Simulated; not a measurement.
## Molecular dynamics of CH₄B₂ (part 1 of 3)

- system: CH₄B₂
- method: UKS PBE0/6-31G*

It belongs to a series of runs on one base structure; here: dynamics from the start.

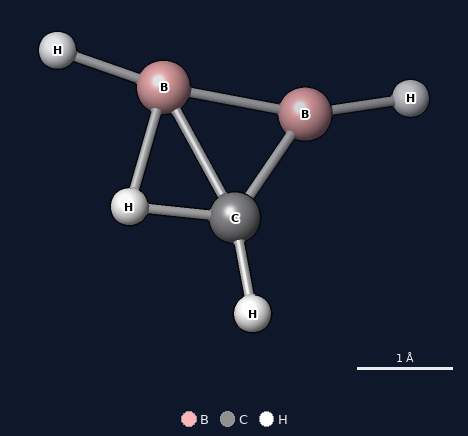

*The starting structure (ball-and-stick view, seen at a tilt).*

Bond lengths as drawn: B–B 1.54 Å, B–C 1.47 to 1.60 Å, B–H 1.18 to 1.44 Å and C–H 1.09 to 1.14 Å.

### Input file
```yaml
crystal:
  periodic: [false, false, false]
  atoms:
    - { symbol: B, position_ang: [-0.821281, -0.397261, -0.546327] }
    - { symbol: B, position_ang: [0.252695, 0.712192, -0.579838] }
    - { symbol: C, position_ang: [0.102604, -0.367385, 0.596291] }
    - { symbol: H, position_ang: [-1.742136, -1.064006, -0.874876] }
    - { symbol: H, position_ang: [1.000607, 1.618836, -0.773246] }
    - { symbol: H, position_ang: [0.932251, 0.41767, 0.658887] }
    - { symbol: H, position_ang: [0.27527, -0.920046, 1.51912] }
magnetization:
  spin_polarized: true
basis:
  gaussian: { orbitals: "6-31G*" }
hamiltonian:
  xc: pbe0
md:
  timestep: 0.5
  n_steps: 150
  ensemble: nvt_nose_hoover
  temperature: 2000.0
  initial_velocities: maxwell_boltzmann
  seed: 690476
```

Machine: 1 thread of INTEL XEON PLATINUM @ 2.30GHz (Emerald Rapids), 24 GiB of memory available, shared host.

Launched with:
```bash
dft run input.yaml --threads 1 --pin off --max-ram 2048MiB --backend cpu --events-out ev --progress --plain --runs-dir out
```

### What the program printed
```
Engine: dft, x86_64-unknown-linux-gnu
Functional definition: PBE0
  parameter a = 0.25
  parameter kappa = 0.804
  parameter beta = 0.06672455060314922
  exchange = (1 - a)*pbe_x(kappa = kappa, mu = beta*pi^2/3) + a*exact_x
  correlation = pbe_c(beta = beta)
627 factors; integrals over basis functions are off by at most 3.6e-4 eV
mean field evaluation 1: about -2445.7140 eV, gradient 2.4e1 eV
mean field evaluation 2: about -2444.6164 eV, gradient 2.7e1 eV
mean field evaluation 4: about -2448.7189 eV, gradient 1.0e0 eV
mean field evaluation 8: about -2448.7355 eV, gradient 9.0e-3 eV
mean field -2448.73549791 eV, -89.9893697358 hartree, gradient 2.5e-5 eV, S^2 0.000000; 0 other end points of the search recorded, 0 dependent functions left out
the calculation of the forces begins
reference -2448.73551500 eV, -89.9893703636 hartree; 10, 10 occupied and 43, 43 virtual orbitals, 627 factors
md step     0: t =     0.00 fs  T =  2000.0 K  F+E_penalty+E_count = -2448.73549791 eV  E_kin = 1.292600 eV  conserved = -2447.44289792 eV  (26 SCF iters)
these checks for a lower state are left out or cut short: starts, cluster_reference, orbital_swaps, neighbouring_geometries, increment
627 factors; integrals over basis functions are off by at most 3.6e-4 eV
mean field evaluation 16: about -2448.7016 eV, gradient 1.1e-2 eV
mean field -2448.71190309 eV, -89.9885026419 hartree, gradient 8.6e-6 eV, S^2 0.000000; 0 other end points of the search recorded, 0 dependent functions left out
the calculation of the forces begins
reference -2448.71192015 eV, -89.9885032690 hartree; 10, 10 occupied and 43, 43 virtual orbitals, 627 factors
md step     1: t =     0.50 fs  T =  1963.6 K  F+E_penalty+E_count = -2448.71190309 eV  E_kin = 1.269079 eV  conserved = -2447.44282387 eV  (30 SCF iters)
[... from here on the SCF iterations and repeated set-up lines of each step are left out, up to the last step ...]
md step     2: t =     1.00 fs  T =  1859.4 K  F+E_penalty+E_count = -2448.64360330 eV  E_kin = 1.201741 eV  conserved = -2447.44186439 eV  (30 SCF iters)
md step     3: t =     1.50 fs  T =  1711.6 K  F+E_penalty+E_count = -2448.54639620 eV  E_kin = 1.106230 eV  conserved = -2447.44017358 eV  (30 SCF iters)
md step     4: t =     2.00 fs  T =  1559.6 K  F+E_penalty+E_count = -2448.44645175 eV  E_kin = 1.007980 eV  conserved = -2447.43849206 eV  (30 SCF iters)
md step     5: t =     2.50 fs  T =  1441.2 K  F+E_penalty+E_count = -2448.36920044 eV  E_kin = 0.931464 eV  conserved = -2447.43777867 eV  (31 SCF iters)
md step     6: t =     3.00 fs  T =  1372.8 K  F+E_penalty+E_count = -2448.32557462 eV  E_kin = 0.887239 eV  conserved = -2447.43841133 eV  (31 SCF iters)
md step     7: t =     3.50 fs  T =  1341.3 K  F+E_penalty+E_count = -2448.30659143 eV  E_kin = 0.866878 eV  conserved = -2447.43983474 eV  (31 SCF iters)
md step     8: t =     4.00 fs  T =  1315.4 K  F+E_penalty+E_count = -2448.29105506 eV  E_kin = 0.850131 eV  conserved = -2447.44110499 eV  (32 SCF iters)
md step     9: t =     4.50 fs  T =  1265.3 K  F+E_penalty+E_count = -2448.25912480 eV  E_kin = 0.817740 eV  conserved = -2447.44163697 eV  (33 SCF iters)
md step    10: t =     5.00 fs  T =  1176.3 K  F+E_penalty+E_count = -2448.20132620 eV  E_kin = 0.760250 eV  conserved = -2447.44141090 eV  (32 SCF iters)
md step    11: t =     5.50 fs  T =  1050.9 K  F+E_penalty+E_count = -2448.11952022 eV  E_kin = 0.679218 eV  conserved = -2447.44072714 eV  (33 SCF iters)
md step    12: t =     6.00 fs  T =   902.8 K  F+E_penalty+E_count = -2448.02289876 eV  E_kin = 0.583506 eV  conserved = -2447.43991167 eV  (33 SCF iters)
md step    13: t =     6.50 fs  T =   749.8 K  F+E_penalty+E_count = -2447.92319493 eV  E_kin = 0.484627 eV  conserved = -2447.43918080 eV  (33 SCF iters)
md step    14: t =     7.00 fs  T =   608.6 K  F+E_penalty+E_count = -2447.83128913 eV  E_kin = 0.393359 eV  conserved = -2447.43863381 eV  (33 SCF iters)
md step    15: t =     7.50 fs  T =   492.1 K  F+E_penalty+E_count = -2447.75551316 eV  E_kin = 0.318012 eV  conserved = -2447.43829007 eV  (33 SCF iters)
md step    16: t =     8.00 fs  T =   408.4 K  F+E_penalty+E_count = -2447.70119194 eV  E_kin = 0.263936 eV  conserved = -2447.43812699 eV  (28 SCF iters)
md step    17: t =     8.50 fs  T =   361.6 K  F+E_penalty+E_count = -2447.67087878 eV  E_kin = 0.233722 eV  conserved = -2447.43810703 eV  (32 SCF iters)
md step    18: t =     9.00 fs  T =   352.3 K  F+E_penalty+E_count = -2447.66487614 eV  E_kin = 0.227716 eV  conserved = -2447.43819370 eV  (33 SCF iters)
md step    19: t =     9.50 fs  T =   378.4 K  F+E_penalty+E_count = -2447.68177468 eV  E_kin = 0.244540 eV  conserved = -2447.43836368 eV  (32 SCF iters)
md step    20: t =    10.00 fs  T =   435.5 K  F+E_penalty+E_count = -2447.71882079 eV  E_kin = 0.281451 eV  conserved = -2447.43861471 eV  (33 SCF iters)
md step    21: t =    10.50 fs  T =   517.4 K  F+E_penalty+E_count = -2447.77198830 eV  E_kin = 0.334415 eV  conserved = -2447.43896692 eV  (33 SCF iters)
md step    22: t =    11.00 fs  T =   615.6 K  F+E_penalty+E_count = -2447.83574445 eV  E_kin = 0.397880 eV  conserved = -2447.43944952 eV  (31 SCF iters)
md step    23: t =    11.50 fs  T =   718.7 K  F+E_penalty+E_count = -2447.90272384 eV  E_kin = 0.464482 eV  conserved = -2447.44006618 eV  (32 SCF iters)
md step    24: t =    12.00 fs  T =   812.6 K  F+E_penalty+E_count = -2447.96384017 eV  E_kin = 0.525214 eV  conserved = -2447.44074052 eV  (31 SCF iters)
md step    25: t =    12.50 fs  T =   883.2 K  F+E_penalty+E_count = -2448.00961494 eV  E_kin = 0.570799 eV  conserved = -2447.44126840 eV  (30 SCF iters)
md step    26: t =    13.00 fs  T =   920.4 K  F+E_penalty+E_count = -2448.03333139 eV  E_kin = 0.594823 eV  conserved = -2447.44133754 eV  (32 SCF iters)
md step    27: t =    13.50 fs  T =   925.4 K  F+E_penalty+E_count = -2448.03552926 eV  E_kin = 0.598060 eV  conserved = -2447.44069992 eV  (31 SCF iters)
md step    28: t =    14.00 fs  T =   915.0 K  F+E_penalty+E_count = -2448.02720873 eV  E_kin = 0.591388 eV  conserved = -2447.43946756 eV  (32 SCF iters)
md step    29: t =    14.50 fs  T =   918.2 K  F+E_penalty+E_count = -2448.02760132 eV  E_kin = 0.593405 eV  conserved = -2447.43827460 eV  (32 SCF iters)
md step    30: t =    15.00 fs  T =   961.2 K  F+E_penalty+E_count = -2448.05465121 eV  E_kin = 0.621241 eV  conserved = -2447.43794697 eV  (32 SCF iters)
md step    31: t =    15.50 fs  T =  1051.3 K  F+E_penalty+E_count = -2448.11323053 eV  E_kin = 0.679481 eV  conserved = -2447.43879507 eV  (30 SCF iters)
md step    32: t =    16.00 fs  T =  1170.0 K  F+E_penalty+E_count = -2448.19082434 eV  E_kin = 0.756148 eV  conserved = -2447.44030054 eV  (32 SCF iters)
md step    33: t =    16.50 fs  T =  1283.5 K  F+E_penalty+E_count = -2448.26487128 eV  E_kin = 0.829555 eV  conserved = -2447.44159654 eV  (31 SCF iters)
md step    34: t =    17.00 fs  T =  1361.8 K  F+E_penalty+E_count = -2448.31525812 eV  E_kin = 0.880117 eV  conserved = -2447.44214532 eV  (27 SCF iters)
md step    35: t =    17.50 fs  T =  1390.0 K  F+E_penalty+E_count = -2448.33253653 eV  E_kin = 0.898371 eV  conserved = -2447.44193701 eV  (31 SCF iters)
md step    36: t =    18.00 fs  T =  1370.7 K  F+E_penalty+E_count = -2448.31860273 eV  E_kin = 0.885888 eV  conserved = -2447.44127028 eV  (32 SCF iters)
md step    37: t =    18.50 fs  T =  1317.5 K  F+E_penalty+E_count = -2448.28263100 eV  E_kin = 0.851493 eV  conserved = -2447.44047175 eV  (31 SCF iters)
md step    38: t =    19.00 fs  T =  1248.0 K  F+E_penalty+E_count = -2448.23624790 eV  E_kin = 0.806578 eV  conserved = -2447.43976056 eV  (33 SCF iters)
md step    39: t =    19.50 fs  T =  1178.5 K  F+E_penalty+E_count = -2448.19010268 eV  E_kin = 0.761689 eV  conserved = -2447.43923610 eV  (33 SCF iters)
md step    40: t =    20.00 fs  T =  1121.5 K  F+E_penalty+E_count = -2448.15218017 eV  E_kin = 0.724797 eV  conserved = -2447.43891505 eV  (33 SCF iters)
md step    41: t =    20.50 fs  T =  1084.4 K  F+E_penalty+E_count = -2448.12739444 eV  E_kin = 0.700852 eV  conserved = -2447.43877072 eV  (33 SCF iters)
md step    42: t =    21.00 fs  T =  1070.8 K  F+E_penalty+E_count = -2448.11789252 eV  E_kin = 0.692055 eV  conserved = -2447.43876309 eV  (33 SCF iters)
md step    43: t =    21.50 fs  T =  1080.6 K  F+E_penalty+E_count = -2448.12361093 eV  E_kin = 0.698391 eV  conserved = -2447.43885862 eV  (32 SCF iters)
md step    44: t =    22.00 fs  T =  1111.1 K  F+E_penalty+E_count = -2448.14277158 eV  E_kin = 0.718110 eV  conserved = -2447.43904385 eV  (33 SCF iters)
md step    45: t =    22.50 fs  T =  1157.3 K  F+E_penalty+E_count = -2448.17211185 eV  E_kin = 0.747948 eV  conserved = -2447.43933182 eV  (33 SCF iters)
md step    46: t =    23.00 fs  T =  1211.5 K  F+E_penalty+E_count = -2448.20675242 eV  E_kin = 0.783000 eV  conserved = -2447.43975939 eV  (33 SCF iters)
md step    47: t =    23.50 fs  T =  1263.0 K  F+E_penalty+E_count = -2448.23976593 eV  E_kin = 0.816299 eV  conserved = -2447.44036578 eV  (33 SCF iters)
md step    48: t =    24.00 fs  T =  1297.4 K  F+E_penalty+E_count = -2448.26179112 eV  E_kin = 0.838485 eV  conserved = -2447.44114508 eV  (33 SCF iters)
md step    49: t =    24.50 fs  T =  1297.0 K  F+E_penalty+E_count = -2448.26141542 eV  E_kin = 0.838247 eV  conserved = -2447.44197492 eV  (33 SCF iters)
md step    50: t =    25.00 fs  T =  1244.9 K  F+E_penalty+E_count = -2448.22736111 eV  E_kin = 0.804586 eV  conserved = -2447.44254603 eV  (33 SCF iters)
md step    51: t =    25.50 fs  T =  1132.0 K  F+E_penalty+E_count = -2448.15333646 eV  E_kin = 0.731632 eV  conserved = -2447.44239198 eV  (30 SCF iters)
md step    52: t =    26.00 fs  T =   967.3 K  F+E_penalty+E_count = -2448.04479656 eV  E_kin = 0.625159 eV  conserved = -2447.44115127 eV  (33 SCF iters)
md step    53: t =    26.50 fs  T =   784.0 K  F+E_penalty+E_count = -2447.92352114 eV  E_kin = 0.506702 eV  conserved = -2447.43903662 eV  (33 SCF iters)
md step    54: t =    27.00 fs  T =   632.9 K  F+E_penalty+E_count = -2447.82334304 eV  E_kin = 0.409047 eV  conserved = -2447.43709745 eV  (33 SCF iters)
md step    55: t =    27.50 fs  T =   558.3 K  F+E_penalty+E_count = -2447.77414439 eV  E_kin = 0.360834 eV  conserved = -2447.43661693 eV  (33 SCF iters)
md step    56: t =    28.00 fs  T =   571.2 K  F+E_penalty+E_count = -2447.78330213 eV  E_kin = 0.369171 eV  conserved = -2447.43792982 eV  (35 SCF iters)
md step    57: t =    28.50 fs  T =   642.4 K  F+E_penalty+E_count = -2447.83093079 eV  E_kin = 0.415201 eV  conserved = -2447.44007351 eV  (35 SCF iters)
md step    58: t =    29.00 fs  T =   722.3 K  F+E_penalty+E_count = -2447.88362812 eV  E_kin = 0.466850 eV  conserved = -2447.44174963 eV  (34 SCF iters)
md step    59: t =    29.50 fs  T =   769.0 K  F+E_penalty+E_count = -2447.91365069 eV  E_kin = 0.496992 eV  conserved = -2447.44233193 eV  (35 SCF iters)
md step    60: t =    30.00 fs  T =   763.7 K  F+E_penalty+E_count = -2447.90912953 eV  E_kin = 0.493585 eV  conserved = -2447.44195614 eV  (35 SCF iters)
md step    61: t =    30.50 fs  T =   710.4 K  F+E_penalty+E_count = -2447.87307759 eV  E_kin = 0.459137 eV  conserved = -2447.44107680 eV  (34 SCF iters)
md step    62: t =    31.00 fs  T =   626.3 K  F+E_penalty+E_count = -2447.81707991 eV  E_kin = 0.404793 eV  conserved = -2447.44009571 eV  (35 SCF iters)
md step    63: t =    31.50 fs  T =   532.9 K  F+E_penalty+E_count = -2447.75521758 eV  E_kin = 0.344386 eV  conserved = -2447.43923750 eV  (34 SCF iters)
md step    64: t =    32.00 fs  T =   449.8 K  F+E_penalty+E_count = -2447.70036612 eV  E_kin = 0.290704 eV  conserved = -2447.43858648 eV  (34 SCF iters)
md step    65: t =    32.50 fs  T =   392.7 K  F+E_penalty+E_count = -2447.66259780 eV  E_kin = 0.253825 eV  conserved = -2447.43815303 eV  (30 SCF iters)
md step    66: t =    33.00 fs  T =   372.4 K  F+E_penalty+E_count = -2447.64877594 eV  E_kin = 0.240656 eV  conserved = -2447.43792385 eV  (29 SCF iters)
md step    67: t =    33.50 fs  T =   394.5 K  F+E_penalty+E_count = -2447.66259590 eV  E_kin = 0.254949 eV  conserved = -2447.43788694 eV  (29 SCF iters)
md step    68: t =    34.00 fs  T =   460.1 K  F+E_penalty+E_count = -2447.70467908 eV  E_kin = 0.297380 eV  conserved = -2447.43803776 eV  (29 SCF iters)
md step    69: t =    34.50 fs  T =   565.7 K  F+E_penalty+E_count = -2447.77260998 eV  E_kin = 0.365583 eV  conserved = -2447.43837694 eV  (30 SCF iters)
md step    70: t =    35.00 fs  T =   702.7 K  F+E_penalty+E_count = -2447.86094080 eV  E_kin = 0.454155 eV  conserved = -2447.43890755 eV  (30 SCF iters)
md step    71: t =    35.50 fs  T =   858.2 K  F+E_penalty+E_count = -2447.96120956 eV  E_kin = 0.554669 eV  conserved = -2447.43963028 eV  (34 SCF iters)
md step    72: t =    36.00 fs  T =  1014.7 K  F+E_penalty+E_count = -2448.06206629 eV  E_kin = 0.655812 eV  conserved = -2447.44052371 eV  (35 SCF iters)
md step    73: t =    36.50 fs  T =  1151.1 K  F+E_penalty+E_count = -2448.14982421 eV  E_kin = 0.743981 eV  conserved = -2447.44149637 eV  (35 SCF iters)
md step    74: t =    37.00 fs  T =  1245.6 K  F+E_penalty+E_count = -2448.21012623 eV  E_kin = 0.805005 eV  conserved = -2447.44232413 eV  (34 SCF iters)
md step    75: t =    37.50 fs  T =  1280.8 K  F+E_penalty+E_count = -2448.23157738 eV  E_kin = 0.827809 eV  conserved = -2447.44262401 eV  (34 SCF iters)
md step    76: t =    38.00 fs  T =  1253.3 K  F+E_penalty+E_count = -2448.21147484 eV  E_kin = 0.810012 eV  conserved = -2447.44199348 eV  (35 SCF iters)
md step    77: t =    38.50 fs  T =  1180.8 K  F+E_penalty+E_count = -2448.16134105 eV  E_kin = 0.763122 eV  conserved = -2447.44037493 eV  (34 SCF iters)
md step    78: t =    39.00 fs  T =  1102.0 K  F+E_penalty+E_count = -2448.10696566 eV  E_kin = 0.712246 eV  conserved = -2447.43841903 eV  (34 SCF iters)
md step    79: t =    39.50 fs  T =  1061.6 K  F+E_penalty+E_count = -2448.07823044 eV  E_kin = 0.686107 eV  conserved = -2447.43730200 eV  (35 SCF iters)
md step    80: t =    40.00 fs  T =  1084.5 K  F+E_penalty+E_count = -2448.09201251 eV  E_kin = 0.700889 eV  conserved = -2447.43778923 eV  (35 SCF iters)
md step    81: t =    40.50 fs  T =  1160.5 K  F+E_penalty+E_count = -2448.14128728 eV  E_kin = 0.750041 eV  conserved = -2447.43948639 eV  (34 SCF iters)
md step    82: t =    41.00 fs  T =  1252.2 K  F+E_penalty+E_count = -2448.20057057 eV  E_kin = 0.809273 eV  conserved = -2447.44124878 eV  (35 SCF iters)
md step    83: t =    41.50 fs  T =  1318.1 K  F+E_penalty+E_count = -2448.24228143 eV  E_kin = 0.851880 eV  conserved = -2447.44219520 eV  (34 SCF iters)
md step    84: t =    42.00 fs  T =  1333.2 K  F+E_penalty+E_count = -2448.25009789 eV  E_kin = 0.861646 eV  conserved = -2447.44216282 eV  (35 SCF iters)
md step    85: t =    42.50 fs  T =  1294.2 K  F+E_penalty+E_count = -2448.22226913 eV  E_kin = 0.836429 eV  conserved = -2447.44146889 eV  (34 SCF iters)
md step    86: t =    43.00 fs  T =  1213.9 K  F+E_penalty+E_count = -2448.16756444 eV  E_kin = 0.784516 eV  conserved = -2447.44052606 eV  (35 SCF iters)
md step    87: t =    43.50 fs  T =  1112.3 K  F+E_penalty+E_count = -2448.09928204 eV  E_kin = 0.718856 eV  conserved = -2447.43963490 eV  (35 SCF iters)
md step    88: t =    44.00 fs  T =  1009.4 K  F+E_penalty+E_count = -2448.03055285 eV  E_kin = 0.652401 eV  conserved = -2447.43895853 eV  (29 SCF iters)
md step    89: t =    44.50 fs  T =   921.1 K  F+E_penalty+E_count = -2447.97160716 eV  E_kin = 0.595328 eV  conserved = -2447.43855795 eV  (34 SCF iters)
md step    90: t =    45.00 fs  T =   857.0 K  F+E_penalty+E_count = -2447.92862843 eV  E_kin = 0.553857 eV  conserved = -2447.43842402 eV  (34 SCF iters)
md step    91: t =    45.50 fs  T =   820.4 K  F+E_penalty+E_count = -2447.90374822 eV  E_kin = 0.530214 eV  conserved = -2447.43850002 eV  (33 SCF iters)
```

The PBE0/6-31G* dynamics run behind this (7 atoms in its input) took 3.2 min of wall time on one thread of Intel Xeon Platinum 8581C (Emerald Rapids). The machine was shared, and the program was a development build.
